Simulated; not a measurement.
Sr₈BiTi₇O₂₃: geometry relaxation (part 1 of 3)

Sr₈BiTi₇O₂₃ (defect cell, 39 atoms in the cell), computed with DFT, PBEsol, PAW, plane waves.

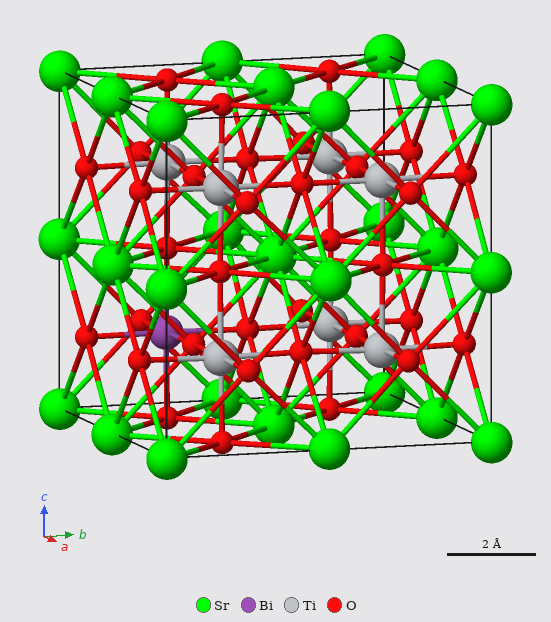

Figure 1. The structure as given in the input (ball-and-stick view of the cell of the calculation, seen slightly off an axis).

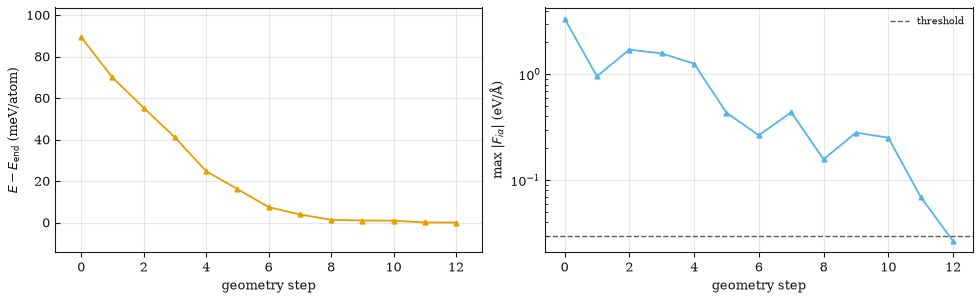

Figure 2. Progress of the relaxation, step by step (the first geometry is step 0 here and step 1 in the log).

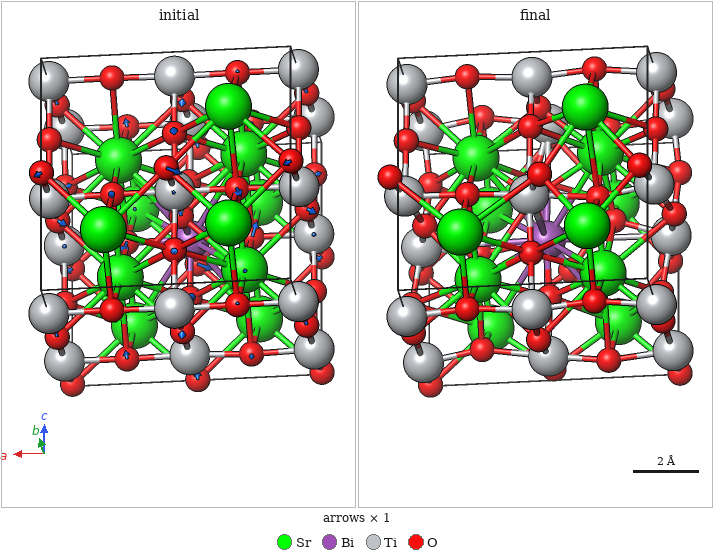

Figure 3. Before (left) and after (right) the relaxation, at one scale (ball-and-stick view of the cell of the calculation (origin shifted), seen at an oblique angle). The blue arrows give the displacements, at true length. Over 12 geometry steps the energy falls by 89.3 meV per atom. The largest force component goes from 3.4 to 0.027 eV/Å. The largest move is that of O34, 0.59 Å. Largest moves by element: O 0.59 Å, Sr 0.14 Å, Ti 0.14 Å, Bi 0.05 Å. The lattice vectors keep their values. Among the contacts that change: Sr3–O34 2.752 → 3.358 Å, Sr1–O24 2.752 → 3.306 Å, Sr6–O32 2.727 → 3.269 Å, Sr5–O17 2.791 → 3.314 Å. Among the angles that change: Bi9–O17–Ti10 179.2° → 146.9°, Bi9–O34–Ti11 177.2° → 146.0°, Bi9–O28–Ti13 179.2° → 148.2°. (Atoms are counted from 1 in the order of the input.)

The input that produced these results follows, with the program's output.

**Input**
```yaml
crystal:
  lattice:
    - [7.782821, 0.000000, 0.000000]
    - [0.000000, 7.782821, 0.000000]
    - [0.000000, 0.000000, 7.782821]
  atoms:
    - { symbol: Sr, position: [0.001193, 0.001288, 0.997183] }
    - { symbol: Sr, position: [0.001468, 0.999479, 0.500333] }
    - { symbol: Sr, position: [0.999078, 0.502101, 0.002055] }
    - { symbol: Sr, position: [0.001840, 0.505676, 0.500855] }
    - { symbol: Sr, position: [0.503411, 0.996775, 0.996296] }
    - { symbol: Sr, position: [0.496601, 0.001694, 0.497638] }
    - { symbol: Sr, position: [0.497884, 0.496096, 0.998094] }
    - { symbol: Sr, position: [0.504400, 0.501209, 0.500652] }
    - { symbol: Bi, position: [0.247947, 0.246763, 0.249146], spin: 0.111 }
    - { symbol: Ti, position: [0.249487, 0.250399, 0.752414] }
    - { symbol: Ti, position: [0.247122, 0.752931, 0.249459] }
    - { symbol: Ti, position: [0.248814, 0.750175, 0.745895] }
    - { symbol: Ti, position: [0.753159, 0.248962, 0.248662] }
    - { symbol: Ti, position: [0.751820, 0.249406, 0.751356] }
    - { symbol: Ti, position: [0.750366, 0.745284, 0.247033], spin: 0.111 }
    - { symbol: Ti, position: [0.752906, 0.746027, 0.750790], spin: 0.111 }
    - { symbol: O, position: [0.249622, 0.250110, 0.996059], spin: 0.111 }
    - { symbol: O, position: [0.255147, 0.246831, 0.499650], spin: 0.111 }
    - { symbol: O, position: [0.249766, 0.749264, 0.997402] }
    - { symbol: O, position: [0.248993, 0.753949, 0.497751] }
    - { symbol: O, position: [0.750238, 0.254139, 0.997239] }
    - { symbol: O, position: [0.749787, 0.247875, 0.502900] }
    - { symbol: O, position: [0.750972, 0.748328, 0.498778] }
    - { symbol: O, position: [0.999290, 0.252468, 0.246092], spin: 0.111 }
    - { symbol: O, position: [0.002741, 0.247662, 0.744147] }
    - { symbol: O, position: [0.000067, 0.745445, 0.251668] }
    - { symbol: O, position: [0.995963, 0.753376, 0.747051] }
    - { symbol: O, position: [0.502998, 0.247596, 0.250722], spin: 0.111 }
    - { symbol: O, position: [0.501057, 0.249911, 0.747749] }
    - { symbol: O, position: [0.497908, 0.750326, 0.249755] }
    - { symbol: O, position: [0.499184, 0.752185, 0.750603] }
    - { symbol: O, position: [0.251108, 0.001238, 0.247614], spin: 0.111 }
    - { symbol: O, position: [0.248758, 0.001754, 0.748053] }
    - { symbol: O, position: [0.253491, 0.496149, 0.247468], spin: 0.111 }
    - { symbol: O, position: [0.248653, 0.497380, 0.749903] }
    - { symbol: O, position: [0.751254, 0.998997, 0.252616] }
    - { symbol: O, position: [0.750840, 0.002480, 0.753779] }
    - { symbol: O, position: [0.748426, 0.497052, 0.253128] }
    - { symbol: O, position: [0.750230, 0.499868, 0.750976] }
  symmetry: { detect: false }
kpoints:
  mp_grid: { grid: [1, 1, 1], shift: [0.25, 0.25, 0.25] }
hamiltonian:
  xc: pbesol
magnetization:
  spin_polarized: true
scf:
  occupations: { method: fermi_dirac, width: 0.01 }
relax:
  f_tol: 0.03
  max_steps: 80
  escape_saddle: false
  adjacent_minimum: "off"
output:
  forces: true
  eigenvalues: true
  populations: true
  write_density: true
  write_potential: true
  elf: true
  volumetric_format: npy
```

Launch command:
```bash
dft run in.yaml --threads 8 --pin off --max-ram 13300MiB --runs-dir r --events-out ev --progress --plain
```

**Log**
```
Pseudopotentials: kind: paw
Functional definition: PBEsol
  exchange = pbesol_x
  correlation = pbesol_c
Crystal: 39 atoms, lattice volume = 471.423 Å³
Basis set: ecut = 420 eV, 9171 PW (Γ), exchange–correlation on 108×108×108 points (8 copies of the dense FFT grid, shifted against one another)
Bands: 198, of which v1, the nominal top of the filled ones, is band 159 counted from 1 (158 counted from 0)
Symmetry: 1 space group operations
k-points: 1
Non-local potential: Sr, projectors of the file, l = 0: 3, l = 1: 2, l = 2: 2
Non-local potential: Bi, projectors of the file, l = 0: 2, l = 1: 2, l = 2: 2, l = 3: 2
Non-local potential: Ti, projectors of the file, l = 0: 3, l = 1: 2, l = 2: 3, l = 3: 1
Non-local potential: O, projectors of the file, l = 0: 2, l = 1: 2, l = 2: 1
PAW form: soft (Blöchl's): semilocal exchange-correlation on the pseudo side does not see the compensation charge
PAW frozen core: Sr, regenerated for the run's functional, and the local potential with it (the file was generated under x = pbe(κ = 0.804, μ = 0.2195149727645171), c = pbe(β = 0.06672455060314922))
PAW frozen core: Bi, regenerated for the run's functional, and the local potential with it (the file was generated under x = pbe(κ = 0.804, μ = 0.2195149727645171), c = pbe(β = 0.06672455060314922))
PAW frozen core: Ti, regenerated for the run's functional, and the local potential with it (the file was generated under x = pbe(κ = 0.804, μ = 0.2195149727645171), c = pbe(β = 0.06672455060314922))
PAW frozen core: O, regenerated for the run's functional, and the local potential with it (the file was generated under x = pbe(κ = 0.804, μ = 0.2195149727645171), c = pbe(β = 0.06672455060314922))
PAW one-centre angular grid: Sr, 110 points (default); XC on 64 Gauss nodes
PAW one-centre angular grid: Bi, 590 points (default); XC on 64 Gauss nodes
PAW one-centre angular grid: Ti, 590 points (default); XC on 64 Gauss nodes
PAW one-centre angular grid: O, 110 points (default); XC on 64 Gauss nodes
Initial density: superposition of atomic densities (chi_scale 0.1, normalization cell, long waves kept (reshape's long-wave potential 0.24 eV rms))
Starting moments: Σ|m| = 0.999 μB on 9 of 39 sites
Initial wavefunctions: pseudopotential atomic-orbital guess
Functional: x = pbesol(κ = 0.804, μ = 0.12345679012345678), c = pbesol(β = 0.046)
SCF iter   1: F=—  HF=-70450.426865 eV  |F-HF|=—  |Δ(HF+E_count)|=         —  Δρ=3.40e-2 (↑3.40e-2 ↓3.05e-2)  dr2=3.75e1  dr2_m=9.38e-2  M=0.777 μB ∫|m|=0.969 μB  β_m=0.30  ethr=3.10e-3  ⟨swp⟩=6.0  Hψ=1762  notcnv=0  defer=28
Mixer restart at iter 1: flushing history
preconditioner: auto → Resta (q_TF=auto, 2.554 Å⁻¹)  ε∞=5.1  [insulator: Δε(μ)=0.041 eV  Ē_g=13.143 eV  σ=0.010 eV  W_gap=0.77  n_scr=146 (ndim 8)  ℏωp=26.8 eV  f_vac=0.000  D(μ)=21.45/eV (n_scr^D=178)  ε∞_Penn≈5.1]
spin=Collinear: Resta preconditioning applied to the charge; magnetization (m = ρ↑ − ρ↓) channel mixes plain (no charge-response kernel on spin).
SCF iter   2: F=—  HF=-70443.878300 eV  |F-HF|=—  |Δ(HF+E_count)|=    6.55e0  Δρ=1.95e-2 (↑1.95e-2 ↓1.89e-2)  dr2=1.43e1  dr2_m=4.90e-2  M=0.792 μB ∫|m|=0.900 μB  β_m=0.48  ethr=3.10e-3  ⟨swp⟩=2.0  Hψ=612  notcnv=0  defer=64
SCF iter   3: F=—  HF=-70449.239321 eV  |F-HF|=—  |Δ(HF+E_count)|=    5.36e0  Δρ=1.21e-2 (↑1.21e-2 ↓8.80e-3)  dr2=2.25e0  dr2_m=6.40e-2  M=0.999 μB ∫|m|=1.093 μB  β_m=0.53  ethr=3.10e-3  ⟨swp⟩=3.0  Hψ=689  notcnv=0  defer=56
SCF iter   4: F=—  HF=-70450.803293 eV  |F-HF|=—  |Δ(HF+E_count)|=    1.56e0  Δρ=1.40e-2 (↑1.40e-2 ↓5.71e-3)  dr2=3.05e0  dr2_m=1.18e-1  M=0.944 μB ∫|m|=1.076 μB  β_m=0.45  ethr=7.09e-4  ⟨swp⟩=3.0  Hψ=788  notcnv=0  defer=62
SCF iter   5: F=—  HF=-70450.691819 eV  |F-HF|=—  |Δ(HF+E_count)|=   1.11e-1  Δρ=5.65e-3 (↑5.65e-3 ↓3.67e-3)  dr2=4.61e-1  dr2_m=2.07e-2  M=0.999 μB ∫|m|=1.119 μB  β_m=0.44  ethr=7.09e-4  ⟨swp⟩=2.5  Hψ=534  notcnv=0  defer=62
SCF iter   6: F=—  HF=-70450.716593 eV  |F-HF|=—  |Δ(HF+E_count)|=   2.48e-2  Δρ=3.42e-3 (↑3.42e-3 ↓1.99e-3)  dr2=9.04e-2  dr2_m=1.19e-2  M=1.000 μB ∫|m|=1.139 μB  β_m=0.55  ethr=1.45e-4  ⟨swp⟩=2.5  Hψ=415  notcnv=0  defer=62
SCF iter   7: F=—  HF=-70450.736414 eV  |F-HF|=—  |Δ(HF+E_count)|=         —  Δρ=2.34e-3 (↑2.34e-3 ↓1.03e-3)  dr2=5.14e-2  dr2_m=5.09e-3  M=1.000 μB ∫|m|=1.148 μB  β_m=0.55  ethr=2.85e-5  ⟨swp⟩=3.5  Hψ=726  notcnv=0  defer=62
Mixer restart at iter 7: flushing history
SCF iter   8: F=—  HF=-70450.742088 eV  |F-HF|=—  |Δ(HF+E_count)|=   5.67e-3  Δρ=2.49e-3 (↑2.49e-3 ↓9.68e-4)  dr2=8.29e-2  dr2_m=4.47e-3  M=1.000 μB ∫|m|=1.163 μB  β_m=0.44  ethr=1.62e-5  ⟨swp⟩=3.0  Hψ=742  notcnv=0  defer=62
SCF iter   9: F=—  HF=-70450.735903 eV  |F-HF|=—  |Δ(HF+E_count)|=   6.19e-3  Δρ=1.05e-3 (↑1.05e-3 ↓4.84e-4)  dr2=7.33e-3  dr2_m=1.32e-3  M=1.000 μB ∫|m|=1.160 μB  β_m=0.56  ethr=1.62e-5  ⟨swp⟩=3.0  Hψ=708  notcnv=0  defer=62
SCF iter  10: F=—  HF=-70450.741353 eV  |F-HF|=—  |Δ(HF+E_count)|=   5.45e-3  Δρ=1.21e-3 (↑1.21e-3 ↓4.20e-4)  dr2=2.14e-2  dr2_m=9.71e-4  M=1.000 μB ∫|m|=1.171 μB  β_m=0.60  ethr=2.31e-6  ⟨swp⟩=3.0  Hψ=765  notcnv=0  defer=59
SCF iter  11: F=—  HF=-70450.740475 eV  |F-HF|=—  |Δ(HF+E_count)|=   8.77e-4  Δρ=3.82e-4 (↑3.82e-4 ↓1.84e-4)  dr2=2.06e-3  dr2_m=8.98e-5  M=1.000 μB ∫|m|=1.176 μB  β_m=0.48  ethr=2.31e-6  ⟨swp⟩=2.0  Hψ=689  notcnv=0  defer=59
SCF iter  12: F=—  HF=-70450.740318 eV  |F-HF|=—  |Δ(HF+E_count)|=   1.57e-4  Δρ=8.90e-5 (↑8.90e-5 ↓6.09e-5)  dr2=5.30e-5  dr2_m=1.01e-5  M=1.000 μB ∫|m|=1.178 μB  β_m=0.59  ethr=6.49e-7  ⟨swp⟩=2.0  Hψ=700  notcnv=0  defer=59
SCF iter  13: F=—  HF=-70450.740334 eV  |F-HF|=—  |Δ(HF+E_count)|=   1.59e-5  Δρ=5.95e-5 (↑5.95e-5 ↓3.37e-5)  dr2=3.15e-5  dr2_m=4.23e-6  M=1.000 μB ∫|m|=1.178 μB  β_m=0.67  ethr=1.67e-8  ⟨swp⟩=2.0  Hψ=601  notcnv=0  defer=59
SCF iter  14: F=—  HF=-70450.740339 eV  |F-HF|=—  |Δ(HF+E_count)|=   4.93e-6  Δρ=4.31e-5 (↑4.31e-5 ↓1.85e-5)  dr2=2.28e-5  dr2_m=1.52e-6  M=1.000 μB ∫|m|=1.179 μB  β_m=0.58  ethr=9.95e-9  ⟨swp⟩=2.0  Hψ=706  notcnv=0  defer=59
SCF iter  15: F=—  HF=-70450.740337 eV  |F-HF|=—  |Δ(HF+E_count)|=   1.40e-6  Δρ=1.77e-5 (↑1.77e-5 ↓7.59e-6)  dr2=3.03e-6  dr2_m=3.87e-7  M=1.000 μB ∫|m|=1.179 μB  β_m=0.60  ethr=7.18e-9  ⟨swp⟩=2.0  Hψ=609  notcnv=0  defer=59
SCF iter  16: F=—  HF=-70450.740337 eV  |F-HF|=—  |Δ(HF+E_count)|=   8.42e-8  Δρ=1.28e-5 (↑1.28e-5 ↓4.26e-6)  dr2=1.55e-6  dr2_m=2.01e-7  M=1.000 μB ∫|m|=1.179 μB  β_m=0.65  ethr=9.55e-10  ⟨swp⟩=22.5  Hψ=3998  notcnv=0
SCF iter  17: F=-70450.740337 eV  HF=-70450.740337 eV  |F-HF|=3.23e-7  |Δ(HF+E_count)|=   4.74e-8  Δρ=6.21e-6 (↑6.21e-6 ↓2.46e-6)  dr2=3.91e-7  dr2_m=3.71e-8  M=1.000 μB ∫|m|=1.179 μB  ethr=4.89e-10  ⟨swp⟩=10.5  Hψ=2625  notcnv=0
SCF 1 converged in 17 iterations: F = -70450.740337 eV  dr2 = 3.91e-7
  greatest PAW one-centre occupation: 0.999 electrons in one spin orbital (limit 2), on the Ti atom at site 13 (counted from 0), in its partial waves of l = 0
relax step   1: F+E_penalty+E_count = -70450.74033711 eV  Δ(F+E_penalty+E_count) = +0.000e0 eV  max|allowed force component| = 3.361e0 eV/Å  Δτ_max = 0.0000 Å  (17 SCF iters, dr2 threshold 2.25e-5 eV, accepted)
Initial density: handed on by an earlier stage of this run
Starting moments: Σ|m| = 0.999 μB on 9 of 39 sites; this step starts from the density that it was given
Initial wavefunctions: those handed on with the density
iter 1 solved again at ethr=1.32e-3 eV; its pass at ethr=3.10e-3 eV (dr2=4.18e0 eV) is discarded
preconditioner: auto → Resta (q_TF=auto, 2.554 Å⁻¹)  ε∞=5.1  [insulator: Δε(μ)=0.066 eV  Ē_g=13.266 eV  σ=0.010 eV  W_gap=0.93  n_scr=146 (ndim 8)  ℏωp=26.8 eV  f_vac=0.001  D(μ)=7.41/eV (n_scr^D=32)  ε∞_Penn≈5.1]
spin=Collinear: Resta preconditioning applied to the charge; magnetization (m = ρ↑ − ρ↓) channel mixes plain (no charge-response kernel on spin).
relax step   2: F+E_penalty+E_count = -70451.49751177 eV  Δ(F+E_penalty+E_count) = -7.572e-1 eV  max|allowed force component| = 9.581e-1 eV/Å  Δτ_max = 0.1948 Å  (16 SCF iters, dr2 threshold 1.00e-4 eV, accepted)
preconditioner: auto → Resta (q_TF=auto, 2.554 Å⁻¹)  ε∞=5.1  [insulator: Δε(μ)=0.104 eV  Ē_g=13.287 eV  σ=0.010 eV  W_gap=0.99  n_scr=146 (ndim 8)  ℏωp=26.8 eV  f_vac=0.000  D(μ)=1.07/eV (n_scr^D=0)  ε∞_Penn≈5.1]
spin=Collinear: Resta preconditioning applied to the charge; magnetization (m = ρ↑ − ρ↓) channel mixes plain (no charge-response kernel on spin).
relax step   3: F+E_penalty+E_count = -70452.06639525 eV  Δ(F+E_penalty+E_count) = -5.689e-1 eV  max|allowed force component| = 1.714e0 eV/Å  Δτ_max = 0.2000 Å  (14 SCF iters, dr2 threshold 5.74e-5 eV, accepted)
preconditioner: auto → Resta (q_TF=auto, 2.554 Å⁻¹)  ε∞=5.1  [insulator: Δε(μ)=0.055 eV  Ē_g=13.238 eV  σ=0.010 eV  W_gap=0.88  n_scr=146 (ndim 8)  ℏωp=26.8 eV  f_vac=0.000  D(μ)=11.17/eV (n_scr^D=80)  ε∞_Penn≈5.1]
spin=Collinear: Resta preconditioning applied to the charge; magnetization (m = ρ↑ − ρ↓) channel mixes plain (no charge-response kernel on spin).
Mixer restart at iter 5: flushing history
relax step   4: F+E_penalty+E_count = -70452.62250808 eV  Δ(F+E_penalty+E_count) = -5.561e-1 eV  max|allowed force component| = 1.576e0 eV/Å  Δτ_max = 0.1915 Å  (12 SCF iters, dr2 threshold 1.00e-4 eV, accepted)
preconditioner: auto → Resta (q_TF=auto, 2.554 Å⁻¹)  ε∞=5.1  [insulator: Δε(μ)=0.319 eV  Ē_g=13.171 eV  σ=0.010 eV  W_gap=1.00  n_scr=146 (ndim 8)  ℏωp=26.8 eV  f_vac=0.000  D(μ)=0.00/eV (n_scr^D=0)  ε∞_Penn≈5.1]
spin=Collinear: Resta preconditioning applied to the charge; magnetization (m = ρ↑ − ρ↓) channel mixes plain (no charge-response kernel on spin).
relax step   5: F+E_penalty+E_count = -70453.25788148 eV  Δ(F+E_penalty+E_count) = -6.354e-1 eV  max|allowed force component| = 1.262e0 eV/Å  Δτ_max = 0.1927 Å  (10 SCF iters, dr2 threshold 1.00e-4 eV, accepted)
preconditioner: auto → Resta (q_TF=auto, 2.554 Å⁻¹)  ε∞=5.2  [insulator: Δε(μ)=0.701 eV  Ē_g=13.039 eV  σ=0.010 eV  W_gap=1.00  n_scr=146 (ndim 8)  ℏωp=26.8 eV  f_vac=0.000  D(μ)=0.00/eV (n_scr^D=0)  ε∞_Penn≈5.2]
spin=Collinear: Resta preconditioning applied to the charge; magnetization (m = ρ↑ − ρ↓) channel mixes plain (no charge-response kernel on spin).
relax step   6: F+E_penalty+E_count = -70453.59461423 eV  Δ(F+E_penalty+E_count) = -3.367e-1 eV  max|allowed force component| = 4.344e-1 eV/Å  Δτ_max = 0.0673 Å  (9 SCF iters, dr2 threshold 1.00e-4 eV, accepted)
preconditioner: auto → Resta (q_TF=auto, 2.554 Å⁻¹)  ε∞=5.2  [insulator: Δε(μ)=0.708 eV  Ē_g=13.003 eV  σ=0.010 eV  W_gap=1.00  n_scr=146 (ndim 8)  ℏωp=26.8 eV  f_vac=0.000  D(μ)=0.00/eV (n_scr^D=0)  ε∞_Penn≈5.2]
spin=Collinear: Resta preconditioning applied to the charge; magnetization (m = ρ↑ − ρ↓) channel mixes plain (no charge-response kernel on spin).
relax step   7: F+E_penalty+E_count = -70453.93454530 eV  Δ(F+E_penalty+E_count) = -3.399e-1 eV  max|allowed force component| = 2.656e-1 eV/Å  Δτ_max = 0.2000 Å  (9 SCF iters, dr2 threshold 2.23e-5 eV, accepted)
preconditioner: auto → Resta (q_TF=auto, 2.554 Å⁻¹)  ε∞=5.2  [insulator: Δε(μ)=0.727 eV  Ē_g=12.992 eV  σ=0.010 eV  W_gap=1.00  n_scr=146 (ndim 8)  ℏωp=26.8 eV  f_vac=0.000  D(μ)=0.00/eV (n_scr^D=0)  ε∞_Penn≈5.2]
spin=Collinear: Resta preconditioning applied to the charge; magnetization (m = ρ↑ − ρ↓) channel mixes plain (no charge-response kernel on spin).
relax step   8: F+E_penalty+E_count = -70454.07244980 eV  Δ(F+E_penalty+E_count) = -1.379e-1 eV  max|allowed force component| = 4.389e-1 eV/Å  Δτ_max = 0.2000 Å  (10 SCF iters, dr2 threshold 8.35e-6 eV, accepted)
preconditioner: auto → Resta (q_TF=auto, 2.554 Å⁻¹)  ε∞=5.2  [insulator: Δε(μ)=0.713 eV  Ē_g=13.018 eV  σ=0.010 eV  W_gap=1.00  n_scr=146 (ndim 8)  ℏωp=26.8 eV  f_vac=0.000  D(μ)=0.00/eV (n_scr^D=0)  ε∞_Penn≈5.2]
spin=Collinear: Resta preconditioning applied to the charge; magnetization (m = ρ↑ − ρ↓) channel mixes plain (no charge-response kernel on spin).
relax step   9: F+E_penalty+E_count = -70454.17220226 eV  Δ(F+E_penalty+E_count) = -9.975e-2 eV  max|allowed force component| = 1.576e-1 eV/Å  Δτ_max = 0.2000 Å  (8 SCF iters, dr2 threshold 7.20e-5 eV, accepted)
preconditioner: auto → Resta (q_TF=auto, 2.554 Å⁻¹)  ε∞=5.2  [insulator: Δε(μ)=0.720 eV  Ē_g=13.023 eV  σ=0.010 eV  W_gap=1.00  n_scr=146 (ndim 8)  ℏωp=26.8 eV  f_vac=0.000  D(μ)=0.00/eV (n_scr^D=0)  ε∞_Penn≈5.2]
spin=Collinear: Resta preconditioning applied to the charge; magnetization (m = ρ↑ − ρ↓) channel mixes plain (no charge-response kernel on spin).
relax step  10: F+E_penalty+E_count = -70454.18710084 eV  Δ(F+E_penalty+E_count) = -1.490e-2 eV  max|allowed force component| = 2.816e-1 eV/Å  Δτ_max = 0.0540 Å  (9 SCF iters, dr2 threshold 3.20e-6 eV, accepted)
preconditioner: auto → Resta (q_TF=auto, 2.554 Å⁻¹)  ε∞=5.2  [insulator: Δε(μ)=0.740 eV  Ē_g=13.041 eV  σ=0.010 eV  W_gap=1.00  n_scr=146 (ndim 8)  ℏωp=26.8 eV  f_vac=0.000  D(μ)=0.00/eV (n_scr^D=0)  ε∞_Penn≈5.2]
spin=Collinear: Resta preconditioning applied to the charge; magnetization (m = ρ↑ − ρ↓) channel mixes plain (no charge-response kernel on spin).
```

The PBEsol relaxation behind this (39 atoms in its input) took 72 s of wall time on 8 threads of Intel Xeon 6975P-C. The host was shared with other jobs. The program was a development build.
